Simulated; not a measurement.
# Run report: Ti$_{4}$O$_{3}$, geometry relaxation (part 1 of 3)

The run: geometry relaxation of Ti$_{4}$O$_{3}$ (P1, 7 atoms in the cell). Method and program: DFT PBE, scalar-relativistic, plane waves, PAW.

The structure was made by a generator, so it may or may not be a known phase. The run did not end well.

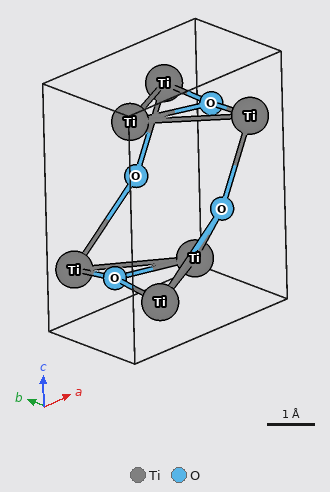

**Figure 1.** The starting structure (ball-and-stick view of the cell of the calculation, seen slightly off an axis).

**Outcome**

- outcome: stopped at the time limit
- space group (tolerance 0.01 Å): P1 (1)
- final cell: a = 4.127 Å, b = 4.187 Å, c = 4.381 Å, α = 89.89°, β = 88.66°, γ = 90.23°
- hardware: 1 thread of Intel Xeon (Granite Rapids), 128 GiB of memory available, shared host
- wall time: 1.7 min
- peak memory: 0.45 GiB

The run was cut off by its time limit, so the output is incomplete.

**Input**
```yaml
crystal:
  lattice:
    - [3.8651056385, 0.0, 0.0]
    - [0.0039372126, 4.1881698439, 0.0]
    - [1.5826585042, 0.3055335707, 5.1865153134]
  atoms:
    - { symbol: Ti, position: [0.2973535108, 0.5211614893, 0.8308875873] }
    - { symbol: Ti, position: [0.7971982924, 0.0165582313, 0.7902841808] }
    - { symbol: Ti, position: [0.6715294036, 0.4785644833, 0.1868748575] }
    - { symbol: Ti, position: [0.164998054, 0.9823156755, 0.209101862] }
    - { symbol: O, position: [0.5938810369, 0.0035834373, 0.4707643225] }
    - { symbol: O, position: [0.1504025733, 0.4807934599, 0.244338813] }
    - { symbol: O, position: [0.8246371288, 0.5170232235, 0.767748377] }
basis:
  ecutwfc: 420
kpoints:
  mp_grid: { grid: [6, 4, 4] }
hamiltonian:
  xc: pbe
scf:
  occupations: { method: gaussian, width: 0.1 }
  lower_state_search: "off"
output:
  forces: true
  stress: true
  eigenvalues: true
relax:
  adjacent_minimum: "off"
  f_tol: 0.04
  max_steps: 70
  cell: { stress_tol: 0.4 }
```

Launch command:
```bash
dft run input.yaml --threads 1 --pin off --max-ram 2560MiB --backend cpu --events-out ev --progress --plain --runs-dir out
```

**Log**
```
Engine: dft, x86_64-unknown-linux-gnu
Pseudopotentials: kind: paw
Pseudopotential: Ti, paw, valence charge 12, recommended cutoff 420 eV (normal), Ti.paw
Pseudopotential: O, paw, valence charge 6, recommended cutoff 420 eV (normal), O.paw
Functional definition: PBE
  parameter kappa = 0.804
  parameter beta = 0.06672455060314922
  exchange = pbe_x(kappa = kappa, mu = beta*pi^2/3)
  correlation = pbe_c(beta = beta)
Crystal: 7 atoms, lattice volume = 83.958 Å³
Basis set: ecut = 420 eV, 1641 PW (Γ), exchange–correlation on 54×60×80 points (8 copies of the dense FFT grid, shifted against one another)
Bands: 40, of which v1, the nominal top of the filled ones, is band 33 counted from 1 (32 counted from 0)
Symmetry: 1 space group operations
Space group: P1 (ITA 1), of the structure as read, at distance tolerance 4.4e-5 Å
k-points: 52 of 96 (time reversal used)
Non-local potential: Ti, projectors of the file, l = 0: 3, l = 1: 2, l = 2: 3, l = 3: 1
Non-local potential: O, projectors of the file, l = 0: 2, l = 1: 2, l = 2: 1
PAW form: soft (Blöchl's): semilocal exchange-correlation on the pseudo side does not see the compensation charge
PAW one-centre angular grid: Ti, 590 points (default); XC on 64 Gauss nodes
PAW one-centre angular grid: O, 110 points (default); XC on 64 Gauss nodes
Initial density: superposition of atomic densities (neutral atoms: chi_scale 0, normalization atom), corrected by the library's trained network
Initial wavefunctions: pseudopotential atomic-orbital guess
Functional: x = pbe(κ = 0.804, μ = 0.2195149727645171), c = pbe(β = 0.06672455060314922)
SCF iter   1: F=—  HF=-11706.499594 eV  |F-HF|=—  |Δ(HF+E_count)|=         —  Δρ=1.27e-2  dr2=1.74e-1  ethr=1.77e-3  ⟨swp⟩=4.5  Hψ=8073  notcnv=0
preconditioner: auto → Kerker (q_TF=auto, 2.621 Å⁻¹)  [metal: Δε(μ)=0.016 eV  Ē_g=8.375 eV  σ=0.100 eV  W_gap=0.09  n_scr=26 (ndim 8)  ℏωp=23.6 eV  f_vac=0.000  D(μ)=4.08/eV (n_scr^D=36)]
SCF iter   2: F=—  HF=-11706.483297 eV  |F-HF|=—  |Δ(HF+E_count)|=   1.63e-2  Δρ=5.62e-3  dr2=3.25e-2  ethr=2.64e-4  ⟨swp⟩=1.1  Hψ=2503  notcnv=0  defer=15
SCF iter   3: F=—  HF=-11706.480442 eV  |F-HF|=—  |Δ(HF+E_count)|=   2.85e-3  Δρ=1.51e-3  dr2=2.68e-3  ethr=4.93e-5  ⟨swp⟩=2.0  Hψ=2182  notcnv=0  defer=15
SCF iter   4: F=—  HF=-11706.480265 eV  |F-HF|=—  |Δ(HF+E_count)|=   1.77e-4  Δρ=4.74e-4  dr2=4.05e-4  ethr=4.07e-6  ⟨swp⟩=2.5  Hψ=2844  notcnv=0  defer=15
SCF iter   5: F=—  HF=-11706.480230 eV  |F-HF|=—  |Δ(HF+E_count)|=   3.46e-5  Δρ=1.82e-4  dr2=5.40e-5  ethr=6.14e-7  ⟨swp⟩=2.0  Hψ=2674  notcnv=0  defer=15
SCF iter   6: F=—  HF=-11706.480136 eV  |F-HF|=—  |Δ(HF+E_count)|=   9.43e-5  Δρ=7.25e-5  dr2=6.95e-6  ethr=8.18e-8  ⟨swp⟩=2.0  Hψ=2957  notcnv=0  defer=42
SCF iter   7: F=—  HF=-11706.480136 eV  |F-HF|=—  |Δ(HF+E_count)|=   3.88e-7  Δρ=2.56e-5  dr2=7.03e-7  ethr=1.05e-8  ⟨swp⟩=2.0  Hψ=2758  notcnv=0  defer=42
SCF iter   8: F=-11706.480136 eV  HF=-11706.480136 eV  |F-HF|=2.20e-8  |Δ(HF+E_count)|=   3.72e-8  Δρ=7.89e-6  dr2=5.41e-8  ethr=1.52e-10  ⟨swp⟩=11.5  Hψ=8545  notcnv=0
SCF 1 converged in 8 iterations: F = -11706.480136 eV  dr2 = 5.41e-8
  greatest PAW one-centre occupation: 0.999 electrons in one spin orbital (limit 2), on the Ti atom at site 1 (counted from 0), in its partial waves of l = 0
relax step   1: F+E_penalty+E_count = -11706.48013553 eV  Δ(F+E_penalty+E_count) = +0.000e0 eV  max|allowed force component| = 4.080e-1 eV/Å  Δτ_max = 0.0000 Å  P = +0.543 GPa  Ω = 83.958 Å³  (8 SCF iters, dr2 threshold 1.00e-7 eV, accepted)
Crystal: 7 atoms, lattice volume = 85.275 Å³
Basis set: ecut = 420 eV, 1669 PW (Γ), exchange–correlation on 54×60×80 points (8 copies of the dense FFT grid, shifted against one another)
Initial density: handed on by an earlier stage of this run
Initial wavefunctions: those handed on with the density
iter 1 solved again at ethr=1.64e-4 eV; its pass at ethr=3.10e-3 eV (dr2=1.08e-1 eV) is discarded
SCF iter   1: F=—  HF=-11706.672164 eV  |F-HF|=—  |Δ(HF+E_count)|=         —  Δρ=1.24e-2  dr2=1.08e-1  ethr=1.64e-4  ⟨swp⟩=1.0  Hψ=11291  notcnv=0
preconditioner: auto → Kerker (q_TF=auto, 2.614 Å⁻¹)  [metal: Δε(μ)=0.013 eV  Ē_g=8.339 eV  σ=0.100 eV  W_gap=0.07  n_scr=26 (ndim 8)  ℏωp=23.4 eV  f_vac=0.000  D(μ)=3.45/eV (n_scr^D=30)]
SCF iter   2: F=—  HF=-11706.657283 eV  |F-HF|=—  |Δ(HF+E_count)|=   1.49e-2  Δρ=6.57e-3  dr2=3.46e-2  ethr=1.64e-4  ⟨swp⟩=1.9  Hψ=2158  notcnv=0
SCF iter   3: F=—  HF=-11706.651208 eV  |F-HF|=—  |Δ(HF+E_count)|=   6.08e-3  Δρ=1.35e-3  dr2=2.57e-3  ethr=5.24e-5  ⟨swp⟩=2.0  Hψ=2549  notcnv=0
SCF iter   4: F=—  HF=-11706.650812 eV  |F-HF|=—  |Δ(HF+E_count)|=   3.95e-4  Δρ=4.82e-4  dr2=3.17e-4  ethr=3.89e-6  ⟨swp⟩=2.0  Hψ=2745  notcnv=0
SCF iter   5: F=—  HF=-11706.650675 eV  |F-HF|=—  |Δ(HF+E_count)|=   1.37e-4  Δρ=1.57e-4  dr2=3.53e-5  ethr=4.80e-7  ⟨swp⟩=2.0  Hψ=2608  notcnv=0
SCF iter   6: F=—  HF=-11706.650675 eV  |F-HF|=—  |Δ(HF+E_count)|=   3.75e-7  Δρ=5.74e-5  dr2=4.85e-6  ethr=5.35e-8  ⟨swp⟩=2.0  Hψ=2800  notcnv=0
SCF iter   7: F=-11706.650675 eV  HF=-11706.650675 eV  |F-HF|=3.17e-7  |Δ(HF+E_count)|=   7.31e-8  Δρ=2.50e-5  dr2=6.98e-7  ethr=1.06e-9  ⟨swp⟩=8.8  Hψ=10071  notcnv=0
SCF 2 converged in 7 iterations: F = -11706.650675 eV  dr2 = 6.98e-7
relax step   2: F+E_penalty+E_count = -11706.65067467 eV  Δ(F+E_penalty+E_count) = -1.705e-1 eV  max|allowed force component| = 3.965e-1 eV/Å  Δτ_max = 0.0787 Å  P = +0.093 GPa  Ω = 85.275 Å³  energy of the carried Pulay correction = -3.583e-3 eV  (7 SCF iters, dr2 threshold 7.00e-7 eV, accepted)
Crystal: 7 atoms, lattice volume = 85.041 Å³
Basis set: ecut = 420 eV, 1657 PW (Γ), exchange–correlation on 54×60×80 points (8 copies of the dense FFT grid, shifted against one another)
iter 1 solved again at ethr=2.86e-4 eV; its pass at ethr=3.10e-3 eV (dr2=1.89e-1 eV) is discarded
SCF iter   1: F=—  HF=-11706.786006 eV  |F-HF|=—  |Δ(HF+E_count)|=         —  Δρ=1.62e-2  dr2=1.89e-1  ethr=2.86e-4  ⟨swp⟩=1.0  Hψ=12946  notcnv=0
preconditioner: auto → Kerker (q_TF=auto, 2.615 Å⁻¹)  [metal: Δε(μ)=0.007 eV  Ē_g=8.337 eV  σ=0.100 eV  W_gap=0.04  n_scr=26 (ndim 8)  ℏωp=23.5 eV  f_vac=0.000  D(μ)=3.54/eV (n_scr^D=30)]
SCF iter   2: F=—  HF=-11706.768843 eV  |F-HF|=—  |Δ(HF+E_count)|=   1.72e-2  Δρ=8.01e-3  dr2=4.19e-2  ethr=2.86e-4  ⟨swp⟩=1.3  Hψ=2099  notcnv=0
SCF iter   3: F=—  HF=-11706.766035 eV  |F-HF|=—  |Δ(HF+E_count)|=   2.81e-3  Δρ=1.42e-3  dr2=1.98e-3  ethr=6.35e-5  ⟨swp⟩=2.0  Hψ=2727  notcnv=0
SCF iter   4: F=—  HF=-11706.766039 eV  |F-HF|=—  |Δ(HF+E_count)|=   3.69e-6  Δρ=4.57e-4  dr2=2.79e-4  ethr=2.99e-6  ⟨swp⟩=2.2  Hψ=2894  notcnv=0
SCF iter   5: F=—  HF=-11706.766312 eV  |F-HF|=—  |Δ(HF+E_count)|=   2.74e-4  Δρ=2.02e-4  dr2=4.58e-5  ethr=4.23e-7  ⟨swp⟩=2.0  Hψ=2814  notcnv=0
SCF iter   6: F=—  HF=-11706.766309 eV  |F-HF|=—  |Δ(HF+E_count)|=   3.66e-6  Δρ=7.86e-5  dr2=6.38e-6  ethr=6.94e-8  ⟨swp⟩=2.0  Hψ=2913  notcnv=0
SCF iter   7: F=—  HF=-11706.766309 eV  |F-HF|=—  |Δ(HF+E_count)|=   1.29e-8  Δρ=2.66e-5  dr2=8.93e-7  ethr=9.66e-9  ⟨swp⟩=2.0  Hψ=2918  notcnv=0
SCF iter   8: F=-11706.766309 eV  HF=-11706.766309 eV  |F-HF|=2.84e-8  |Δ(HF+E_count)|=   5.25e-8  Δρ=8.86e-6  dr2=8.29e-8  ethr=1.06e-9  ⟨swp⟩=7.5  Hψ=8571  notcnv=0
SCF 3 converged in 8 iterations: F = -11706.766309 eV  dr2 = 8.29e-8
relax step   3: F+E_penalty+E_count = -11706.76630875 eV  Δ(F+E_penalty+E_count) = -1.156e-1 eV  max|allowed force component| = 7.872e-1 eV/Å  Δτ_max = 0.1100 Å  P = +0.385 GPa  Ω = 85.041 Å³  energy of the carried Pulay correction = -2.950e-3 eV  (8 SCF iters, dr2 threshold 7.00e-7 eV, accepted)
Crystal: 7 atoms, lattice volume = 84.769 Å³
Basis set: ecut = 420 eV, 1645 PW (Γ), exchange–correlation on 54×60×80 points (8 copies of the dense FFT grid, shifted against one another)
iter 1 solved again at ethr=1.51e-4 eV; its pass at ethr=3.10e-3 eV (dr2=9.97e-2 eV) is discarded
SCF iter   1: F=—  HF=-11706.865869 eV  |F-HF|=—  |Δ(HF+E_count)|=         —  Δρ=8.80e-3  dr2=9.82e-2  ethr=1.51e-4  ⟨swp⟩=1.0  Hψ=10934  notcnv=0
preconditioner: auto → Kerker (q_TF=auto, 2.617 Å⁻¹)  [metal: Δε(μ)=0.011 eV  Ē_g=8.394 eV  σ=0.100 eV  W_gap=0.06  n_scr=26 (ndim 8)  ℏωp=23.5 eV  f_vac=0.000  D(μ)=4.22/eV (n_scr^D=34)]
SCF iter   2: F=—  HF=-11706.854751 eV  |F-HF|=—  |Δ(HF+E_count)|=   1.11e-2  Δρ=4.12e-3  dr2=2.51e-2  ethr=1.49e-4  ⟨swp⟩=1.0  Hψ=2080  notcnv=0
SCF iter   3: F=—  HF=-11706.849765 eV  |F-HF|=—  |Δ(HF+E_count)|=   4.99e-3  Δρ=1.14e-3  dr2=3.11e-3  ethr=3.80e-5  ⟨swp⟩=2.0  Hψ=2329  notcnv=0
SCF iter   4: F=—  HF=-11706.849014 eV  |F-HF|=—  |Δ(HF+E_count)|=   7.50e-4  Δρ=4.36e-4  dr2=2.58e-4  ethr=4.72e-6  ⟨swp⟩=2.0  Hψ=2588  notcnv=0
SCF iter   5: F=—  HF=-11706.849208 eV  |F-HF|=—  |Δ(HF+E_count)|=   1.93e-4  Δρ=1.65e-4  dr2=3.71e-5  ethr=3.91e-7  ⟨swp⟩=2.0  Hψ=2870  notcnv=0
SCF iter   6: F=—  HF=-11706.849205 eV  |F-HF|=—  |Δ(HF+E_count)|=   3.10e-6  Δρ=6.11e-5  dr2=4.09e-6  ethr=5.62e-8  ⟨swp⟩=2.0  Hψ=2817  notcnv=0
SCF iter   7: F=-11706.849204 eV  HF=-11706.849205 eV  |F-HF|=2.96e-7  |Δ(HF+E_count)|=   9.94e-8  Δρ=2.13e-5  dr2=5.59e-7  ethr=1.06e-9  ⟨swp⟩=8.7  Hψ=9893  notcnv=0
SCF 4 converged in 7 iterations: F = -11706.849204 eV  dr2 = 5.59e-7
relax step   4: F+E_penalty+E_count = -11706.84920442 eV  Δ(F+E_penalty+E_count) = -8.290e-2 eV  max|allowed force component| = 3.596e-1 eV/Å  Δτ_max = 0.0573 Å  P = -0.017 GPa  Ω = 84.769 Å³  energy of the carried Pulay correction = -2.212e-3 eV  (7 SCF iters, dr2 threshold 7.00e-7 eV, accepted)
Crystal: 7 atoms, lattice volume = 84.873 Å³
Basis set: ecut = 420 eV, 1663 PW (Γ), exchange–correlation on 54×60×80 points (8 copies of the dense FFT grid, shifted against one another)
iter 1 solved again at ethr=8.90e-4 eV; its pass at ethr=3.10e-3 eV (dr2=5.88e-1 eV) is discarded
SCF iter   1: F=—  HF=-11707.181925 eV  |F-HF|=—  |Δ(HF+E_count)|=         —  Δρ=2.66e-2  dr2=5.91e-1  ethr=8.90e-4  ⟨swp⟩=1.0  Hψ=13002  notcnv=0
preconditioner: auto → Kerker (q_TF=auto, 2.616 Å⁻¹)  [metal: Δε(μ)=0.009 eV  Ē_g=8.455 eV  σ=0.100 eV  W_gap=0.05  n_scr=26 (ndim 8)  ℏωp=23.5 eV  f_vac=0.000  D(μ)=5.46/eV (n_scr^D=54)]
SCF iter   2: F=—  HF=-11707.129577 eV  |F-HF|=—  |Δ(HF+E_count)|=   5.23e-2  Δρ=1.29e-2  dr2=1.33e-1  ethr=8.90e-4  ⟨swp⟩=2.2  Hψ=2408  notcnv=0
SCF iter   3: F=—  HF=-11707.116041 eV  |F-HF|=—  |Δ(HF+E_count)|=   1.35e-2  Δρ=2.70e-3  dr2=1.01e-2  ethr=2.01e-4  ⟨swp⟩=2.2  Hψ=2782  notcnv=0
SCF iter   4: F=—  HF=-11707.114914 eV  |F-HF|=—  |Δ(HF+E_count)|=   1.13e-3  Δρ=9.61e-4  dr2=1.10e-3  ethr=1.54e-5  ⟨swp⟩=2.0  Hψ=2762  notcnv=0
SCF iter   5: F=—  HF=-11707.114789 eV  |F-HF|=—  |Δ(HF+E_count)|=   1.25e-4  Δρ=3.92e-4  dr2=1.46e-4  ethr=1.66e-6  ⟨swp⟩=2.0  Hψ=2937  notcnv=0
SCF iter   6: F=—  HF=-11707.114835 eV  |F-HF|=—  |Δ(HF+E_count)|=   4.58e-5  Δρ=1.27e-4  dr2=1.79e-5  ethr=2.21e-7  ⟨swp⟩=2.0  Hψ=3004  notcnv=0
SCF iter   7: F=—  HF=-11707.114835 eV  |F-HF|=—  |Δ(HF+E_count)|=   3.76e-7  Δρ=4.39e-5  dr2=2.43e-6  ethr=2.70e-8  ⟨swp⟩=2.0  Hψ=3156  notcnv=0
SCF iter   8: F=-11707.114835 eV  HF=-11707.114835 eV  |F-HF|=2.53e-7  |Δ(HF+E_count)|=   1.27e-7  Δρ=2.01e-5  dr2=4.41e-7  ethr=1.06e-9  ⟨swp⟩=8.4  Hψ=10063  notcnv=0
SCF 5 converged in 8 iterations: F = -11707.114835 eV  dr2 = 4.41e-7
relax step   5: F+E_penalty+E_count = -11707.11483496 eV  Δ(F+E_penalty+E_count) = -2.656e-1 eV  max|allowed force component| = 7.680e-1 eV/Å  Δτ_max = 0.1602 Å  P = +0.408 GPa  Ω = 84.873 Å³  energy of the carried Pulay correction = -2.494e-3 eV  (8 SCF iters, dr2 threshold 7.00e-7 eV, accepted)
Crystal: 7 atoms, lattice volume = 84.174 Å³
Basis set: ecut = 420 eV, 1647 PW (Γ), exchange–correlation on 54×60×80 points (8 copies of the dense FFT grid, shifted against one another)
iter 1 solved again at ethr=9.84e-4 eV; its pass at ethr=3.10e-3 eV (dr2=6.49e-1 eV) is discarded
```
